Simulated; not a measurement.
**Run report: LiSi₁₆, molecular dynamics (part 3 of 3)**

LiSi₁₆ (defect cell, 17 atoms in the cell); DFT r2SCAN, scalar-relativistic, plane waves, PAW, PAW set soft_1, spin-polarised; cutoff 500 eV, 2×2×2 k-mesh, Fermi–Dirac smearing of 0.05 eV, collinear spins. It belongs to a series of runs on one base structure; here: dynamics from the last frame of the run before.

Geometry of the input (Å; fractional positions):
```
0.0000  5.4300  5.4300
5.4300  0.0000  5.4300
5.4300  5.4300  0.0000
Si -0.0074  0.0477  -0.0088
Si 0.1185  0.1552  0.1261
Si 0.0107  -0.0059  0.5085
Si 0.0767  0.1979  0.6116
Si -0.0240  0.5346  0.0243
Si 0.1016  0.6764  0.1195
Si -0.0564  0.5543  0.5014
Si 0.0899  0.6100  0.6494
Si 0.5108  -0.0175  -0.0178
Si 0.6141  0.1376  0.1029
Si 0.4515  0.0643  0.4679
Si 0.6268  0.1276  0.6033
Si 0.4872  0.5267  -0.0093
Si 0.6321  0.6182  0.1099
Si 0.4827  0.5080  0.4800
Si 0.5677  0.6862  0.6092
Li 0.3658  0.3963  0.8543
```

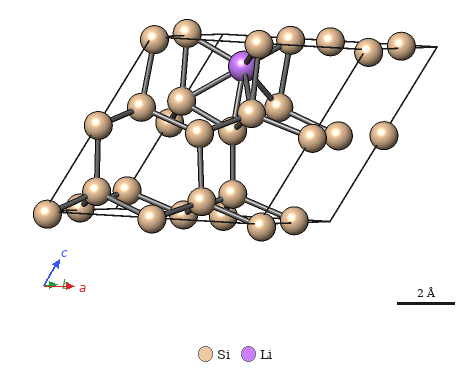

The geometry at step 25 of the log (ball-and-stick view of the cell of the calculation, seen at an oblique angle).

### Trajectory as extended XYZ, continued
```
17
Lattice="0.0000 5.4300 5.4300 5.4300 0.0000 5.4300 5.4300 5.4300 0.0000" Properties=species:S:1:pos:R:3:forces:R:3 step=7 time_fs=7.0 energy=-10426.67622 temperature=666.8
Si    0.2575   -0.0670    0.2558   -1.1802  -1.5967  -0.7874
Si    1.5413    1.2948    1.5114   -0.5526   1.9961  -0.4124
Si    2.7263    2.7943    0.0482    0.1654  -1.0734  -0.4188
Si    4.3390    3.7149    1.4929   -0.4366   1.5891  -1.0341
Si    2.9951    0.0656    2.7718   -1.1063  -1.8649  -0.7154
Si    4.2647    1.1700    4.2063    1.6648   1.3129   0.9790
Si    5.7356    2.4283    2.7083   -0.7539  -1.9515  -0.2424
Si    6.7870    3.9946    3.8436    1.4058   1.0615   1.9746
Si   -0.1868    2.6759    2.6528    1.3019  -0.7929   0.8620
Si    1.3476    3.9204    4.1068   -0.4168  -0.2857   0.3993
Si    2.8931    5.0256    2.8198    0.1666   0.4081  -0.5462
Si    3.9829    6.6335    4.0934   -0.2829   1.0388   0.0414
Si    2.8450    2.6097    5.4829   -0.9999  -1.1041  -0.8092
Si    3.9665    4.0392    6.7043    0.8946   0.3482   1.0879
Si    5.3245    5.2206    5.3503    1.2455   0.2748   0.1344
Si    7.0607    6.3954    6.7940   -0.7113   0.1914  -0.1609
Li    6.8624    6.5866    4.2266   -0.4043   0.4482  -0.3516
17
Lattice="0.0000 5.4300 5.4300 5.4300 0.0000 5.4300 5.4300 5.4300 0.0000" Properties=species:S:1:pos:R:3:forces:R:3 step=11 time_fs=11.0 energy=-10426.50996 temperature=706.0
Si    0.2728   -0.0612    0.2810   -1.5757  -1.6693  -1.0186
Si    1.5496    1.2860    1.5301   -0.8803   2.4410  -0.5863
Si    2.7343    2.7736    0.0659    0.0519  -1.0665  -0.6137
Si    4.3140    3.7105    1.4922   -0.0305   1.6057  -0.6506
Si    2.9591    0.0825    2.7673   -0.4485  -2.5022  -0.6084
Si    4.2484    1.1670    4.1993    1.9025   1.1260   1.0425
Si    5.7273    2.4139    2.7183   -0.6149  -1.4559  -0.2828
Si    6.7818    4.0019    3.8891    1.3162   0.5305   1.4325
Si   -0.1764    2.6857    2.6404    1.2684  -0.8053   1.0942
Si    1.3584    3.9375    4.1354   -0.4848  -0.3863   0.1399
Si    2.8918    5.0520    2.8385    0.0179  -0.0223  -0.7798
Si    3.9870    6.6126    4.0868   -0.1822   1.6076   0.0495
Si    2.8563    2.6106    5.4626   -0.9676  -0.9460  -0.6245
Si    3.9886    4.0401    6.6637    0.4980   0.4105   1.6156
Si    5.3132    5.2171    5.3248    1.3978   0.3762   0.2908
Si    7.0746    6.3972    6.7845   -0.8055   0.2397  -0.0458
Li    6.8827    6.5735    4.2788   -0.4626   0.5168  -0.4545
17
Lattice="0.0000 5.4300 5.4300 5.4300 0.0000 5.4300 5.4300 5.4300 0.0000" Properties=species:S:1:pos:R:3:forces:R:3 step=15 time_fs=15.0 energy=-10426.49532 temperature=630.8
Si    0.2707   -0.0601    0.3080   -1.6897  -1.5330  -1.0886
Si    1.5599    1.2880    1.5470   -1.2726   2.6199  -0.7967
Si    2.7454    2.7427    0.0834   -0.0826  -0.8374  -0.7941
Si    4.2885    3.7214    1.4835    0.3830   1.4066  -0.1676
Si    2.9228    0.0757    2.7547    0.4240  -2.6630  -0.0446
Si    4.2443    1.1725    4.2115    1.7053   0.7137   0.6039
Si    5.7181    2.3940    2.7207   -0.4562  -0.6948  -0.1491
Si    6.7886    4.0196    3.9409    1.1749  -0.3404   0.6712
Si   -0.1538    2.7043    2.6412    1.1266  -0.8543   1.2370
Si    1.3605    3.9520    4.1734   -0.3580  -0.2758  -0.2549
Si    2.8985    5.0830    2.8513   -0.2836  -0.4442  -0.7819
Si    3.9922    6.6087    4.0970   -0.0783   2.0018  -0.1243
Si    2.8572    2.6111    5.4414   -0.8150  -0.7502  -0.2957
Si    4.0117    4.0310    6.6360    0.2765   0.4686   1.7868
Si    5.3083    5.2162    5.2896    1.3273   0.3496   0.7739
Si    7.0904    6.4028    6.7818   -0.9246   0.2646  -0.0581
Li    6.8994    6.5621    4.3100   -0.4570   0.5683  -0.5173
17
Lattice="0.0000 5.4300 5.4300 5.4300 0.0000 5.4300 5.4300 5.4300 0.0000" Properties=species:S:1:pos:R:3:forces:R:3 step=18 time_fs=18.0 energy=-10426.52713 temperature=627.1
Si    0.2672   -0.0673    0.3214   -1.6162  -1.1905  -0.9452
Si    1.5661    1.3013    1.5617   -1.5681   2.4862  -0.9738
Si    2.7502    2.7236    0.0922   -0.0482  -0.6185  -0.7968
Si    4.2774    3.7379    1.4817    0.5066   1.1680  -0.0085
Si    2.8978    0.0607    2.7470    1.0202  -2.6128   0.2991
Si    4.2545    1.1784    4.2198    1.3922   0.3945   0.2611
Si    5.7069    2.3831    2.7187   -0.2182  -0.2955  -0.0693
Si    6.7992    4.0281    3.9789    1.0455  -0.9081   0.1324
Si   -0.1409    2.7162    2.6507    0.9952  -0.7820   1.2150
Si    1.3554    3.9639    4.2001   -0.1606  -0.2378  -0.6111
Si    2.9039    5.1030    2.8500   -0.5131  -0.6329  -0.6325
Si    3.9956    6.6144    4.1028   -0.0340   2.0924  -0.2389
Si    2.8563    2.6125    5.4233   -0.7154  -0.6897  -0.1018
Si    4.0204    4.0254    6.6187    0.2209   0.4696   1.9013
Si    5.3064    5.2145    5.2662    1.2129   0.3704   1.0857
Si    7.1003    6.4009    6.7706   -1.0525   0.3665  -0.0341
Li    6.9157    6.5482    4.3106   -0.4670   0.6202  -0.4828
17
Lattice="0.0000 5.4300 5.4300 5.4300 0.0000 5.4300 5.4300 5.4300 0.0000" Properties=species:S:1:pos:R:3:forces:R:3 step=22 time_fs=22.0 energy=-10426.62444 temperature=569.3
Si    0.2499   -0.0725    0.3274   -1.3882  -0.7579  -0.5410
Si    1.5653    1.3286    1.5819   -1.7468   1.9676  -1.0634
Si    2.7573    2.6931    0.0990   -0.0196  -0.2687  -0.7640
Si    4.2618    3.7485    1.4858    0.6272   0.9212   0.0629
Si    2.8725    0.0278    2.7418    1.4242  -2.1682   0.5550
Si    4.2778    1.1860    4.2305    0.9254   0.0703  -0.1865
Si    5.7044    2.3684    2.7121   -0.0044   0.1135   0.0339
Si    6.8146    4.0400    4.0231    0.9421  -1.5811  -0.4242
Si   -0.1355    2.7291    2.6663    0.9161  -0.5998   1.1649
Si    1.3483    3.9874    4.2300    0.0169  -0.3406  -0.9968
Si    2.8984    5.1217    2.8387   -0.6044  -0.7063  -0.3921
Si    3.9962    6.6298    4.0986    0.0684   1.8624  -0.2922
Si    2.8561    2.6107    5.4006   -0.4135  -0.3564   0.2411
Si    4.0292    4.0313    6.6126    0.0540   0.2000   1.8154
Si    5.3070    5.2076    5.2434    0.9954   0.6404   1.2404
Si    7.1109    6.3971    6.7453   -1.2144   0.4636   0.0464
Li    6.9468    6.5543    4.3083   -0.5784   0.5400  -0.4998
17
Lattice="0.0000 5.4300 5.4300 5.4300 0.0000 5.4300 5.4300 5.4300 0.0000" Properties=species:S:1:pos:R:3:forces:R:3 step=25 time_fs=25.0 energy=-10426.75087 temperature=594.4
Si    0.2286   -0.0771    0.3351   -1.1510  -0.4927  -0.3311
Si    1.5525    1.3522    1.5972   -1.5783   1.4328  -1.0371
Si    2.7676    2.6674    0.0990   -0.0616   0.0654  -0.6365
Si    4.2550    3.7573    1.4943    0.6141   0.6578   0.0295
Si    2.8611   -0.0008    2.7437    1.4048  -1.6076   0.5506
Si    4.2958    1.1861    4.2328    0.5732  -0.0507  -0.3445
Si    5.7051    2.3524    2.7051    0.1103   0.4370   0.1281
Si    6.8312    4.0513    4.0451    0.8928  -2.0738  -0.6909
Si   -0.1326    2.7424    2.6764    0.8318  -0.4940   1.1396
Si    1.3376    3.9989    4.2474    0.1705  -0.3161  -1.1870
Si    2.8948    5.1336    2.8276   -0.7025  -0.6959  -0.1939
Si    3.9956    6.6483    4.0900    0.2300   1.5011  -0.2831
Si    2.8510    2.6072    5.3879   -0.0860  -0.1064   0.4498
Si    4.0311    4.0347    6.6194    0.0189   0.0784   1.5130
Si    5.3166    5.2019    5.2284    0.6369   0.8340   1.3668
Si    7.1115    6.3986    6.7259   -1.2607   0.4308   0.1135
Li    6.9521    6.5840    4.3019   -0.6431   0.4001  -0.5869
17
Lattice="0.0000 5.4300 5.4300 5.4300 0.0000 5.4300 5.4300 5.4300 0.0000" Properties=species:S:1:pos:R:3:forces:R:3 step=29 time_fs=29.0 energy=-10426.86822 temperature=709.1
Si    0.1970   -0.0811    0.3479   -0.8190  -0.2516  -0.2055
Si    1.5206    1.3892    1.6020   -1.1201   0.6041  -0.7418
Si    2.7810    2.6288    0.1007   -0.1207   0.6375  -0.5024
Si    4.2492    3.7774    1.5084    0.5071   0.1769  -0.1067
Si    2.8525   -0.0359    2.7403    1.1560  -0.7241   0.5211
Si    4.3190    1.1838    4.2422    0.0739  -0.1019  -0.6113
Si    5.7034    2.3370    2.6905    0.1809   0.7612   0.3481
Si    6.8506    4.0622    4.0654    0.9287  -2.5940  -0.9320
Si   -0.1336    2.7575    2.6957    0.7228  -0.3423   1.0359
Si    1.3245    4.0121    4.2638    0.2630  -0.2029  -1.3306
Si    2.8903    5.1490    2.8109   -0.8465  -0.6330   0.0518
Si    3.9947    6.6700    4.0768    0.4649   0.9851  -0.2014
Si    2.8242    2.5953    5.3744    0.6256   0.3354   0.8452
Si    4.0331    4.0321    6.6339   -0.0996  -0.1064   1.0107
Si    5.3332    5.1912    5.2175    0.1859   1.0915   1.4732
Si    7.1009    6.4015    6.7065   -1.3149   0.3380   0.1608
Li    6.9473    6.6454    4.2910   -0.7881   0.0267  -0.8150
17
Lattice="0.0000 5.4300 5.4300 5.4300 0.0000 5.4300 5.4300 5.4300 0.0000" Properties=species:S:1:pos:R:3:forces:R:3 step=33 time_fs=33.0 energy=-10426.91739 temperature=709.9
Si    0.1635   -0.0891    0.3634   -0.4915  -0.0257  -0.2549
Si    1.4758    1.4234    1.6040   -0.5421  -0.1556  -0.5617
Si    2.7873    2.6007    0.0971   -0.2572   1.0458  -0.2201
Si    4.2356    3.7982    1.5170    0.4083  -0.2593  -0.1334
Si    2.8408   -0.0697    2.7424    0.9837   0.1564   0.4180
Si    4.3469    1.1868    4.2411   -0.4640  -0.1695  -0.6963
Si    5.7007    2.3313    2.6762    0.2303   0.9896   0.4297
Si    6.8788    4.0580    4.0750    0.6536  -2.7721  -0.9055
Si   -0.1295    2.7636    2.7241    0.3847  -0.0429   0.7867
Si    1.3146    4.0151    4.2775    0.2677   0.0228  -1.3533
Si    2.8774    5.1720    2.7962   -0.9634  -0.7205   0.1835
Si    3.9782    6.6912    4.0642    0.8464   0.5110  -0.0934
Si    2.7922    2.5797    5.3652    1.3733   0.6686   1.1864
Si    4.0254    4.0358    6.6514   -0.0955  -0.4139   0.6275
Si    5.3445    5.1822    5.2133   -0.0328   1.2012   1.3866
Si    7.0816    6.4024    6.6877   -1.3923   0.2886   0.1706
Li    6.9258    6.7050    4.2654   -0.9090  -0.3244  -0.9705
17
Lattice="0.0000 5.4300 5.4300 5.4300 0.0000 5.4300 5.4300 5.4300 0.0000" Properties=species:S:1:pos:R:3:forces:R:3 step=36 time_fs=36.0 energy=-10426.94114 temperature=810.6
Si    0.1417   -0.1025    0.3786   -0.2576   0.2436  -0.3975
Si    1.4427    1.4456    1.6160   -0.0870  -0.6494  -0.6954
Si    2.7855    2.5819    0.0828   -0.3598   1.2776   0.2637
Si    4.2334    3.8054    1.5234    0.1173  -0.4780  -0.1743
Si    2.8369   -0.0941    2.7476    0.8383   0.6311   0.3401
Si    4.3510    1.1878    4.2386   -0.5942  -0.2450  -0.6938
Si    5.6988    2.3364    2.6678    0.2366   0.9350   0.5085
Si    6.8977    4.0389    4.0775    0.3366  -2.6068  -0.8054
Si   -0.1187    2.7689    2.7527   -0.0009   0.1677   0.5609
Si    1.3122    4.0087    4.2847    0.2248   0.3245  -1.2750
Si    2.8623    5.1898    2.7849   -0.9335  -0.8310   0.1915
Si    3.9639    6.7053    4.0581    1.1302   0.1450  -0.1185
Si    2.7673    2.5672    5.3616    1.8818   0.8689   1.3829
Si    4.0264    4.0356    6.6619   -0.1318  -0.6314   0.4815
Si    5.3520    5.1802    5.2195   -0.0089   1.1673   1.1531
Si    7.0645    6.4049    6.6675   -1.4480   0.2343   0.3028
Li    6.9032    6.7434    4.2396   -0.9440  -0.5534  -1.0249
17
Lattice="0.0000 5.4300 5.4300 5.4300 0.0000 5.4300 5.4300 5.4300 0.0000" Properties=species:S:1:pos:R:3:forces:R:3 step=40 time_fs=40.0 energy=-10426.93871 temperature=870.7
Si    0.1056   -0.1182    0.3976    0.0518   0.5777  -0.5100
Si    1.3987    1.4701    1.6315    0.4517  -1.2018  -0.9801
Si    2.7705    2.5590    0.0537   -0.3739   1.4817   0.9949
Si    4.2354    3.8047    1.5430   -0.4952  -0.5484  -0.3314
Si    2.8407   -0.1258    2.7565    0.5990   1.1086   0.2413
Si    4.3510    1.1806    4.2324   -0.6385  -0.2124  -0.7453
Si    5.7031    2.3506    2.6486    0.1533   0.6650   0.7919
Si    6.9170    4.0017    4.0682   -0.1015  -2.1511  -0.6281
Si   -0.0994    2.7820    2.8069   -0.4597   0.4138   0.1531
Si    1.3134    4.0080    4.3026    0.1793   0.7385  -1.1273
Si    2.8375    5.2211    2.7845   -0.8476  -1.1225  -0.0153
Si    3.9503    6.7250    4.0420    1.4498  -0.2416   0.0340
Si    2.7473    2.5629    5.3534    2.2841   0.7963   1.6308
Si    4.0453    4.0289    6.6852   -0.2344  -0.8084   0.2810
Si    5.3607    5.1790    5.2311    0.1128   1.0644   0.7528
Si    7.0328    6.4097    6.6470   -1.3015   0.2110   0.2979
Li    6.8722    6.7891    4.1836   -0.8295  -0.7706  -0.8401
```

### Key numbers

- outcome: finished
- mean temperature over the second half: 696 K
- trajectory: 40 steps, 40 fs
- ensemble: nvt_langevin
- temperature in the input: 840.0 K
- time step: 1 fs
- electrons treated: 67
- potential energy (free energy of the electrons) (last step): −10426.9387 eV
- Fermi energy (last step): 7.303 eV
- net moment of the cell (last step): 0.00 μB
- integrated absolute moment (last step): 0.00 μB
- largest force (length of the vector) (last step): 2.917 eV/Å
- hardware: 2 threads of Arm Neoverse V2, 24 GiB of memory available, shared host
- wall time: 25 min (CPU time 51 min)
- peak memory: 1.2 GiB

### Remarks

Warnings of the run: starting moments were lost or changed. The input asks for low accuracy. The k-point mesh may be coarse for a cell of this size, so the results may not be converged. So short a trajectory is not equilibrated. The logged temperature at the start can lie below the typed one, since it is counted over all degrees of freedom.
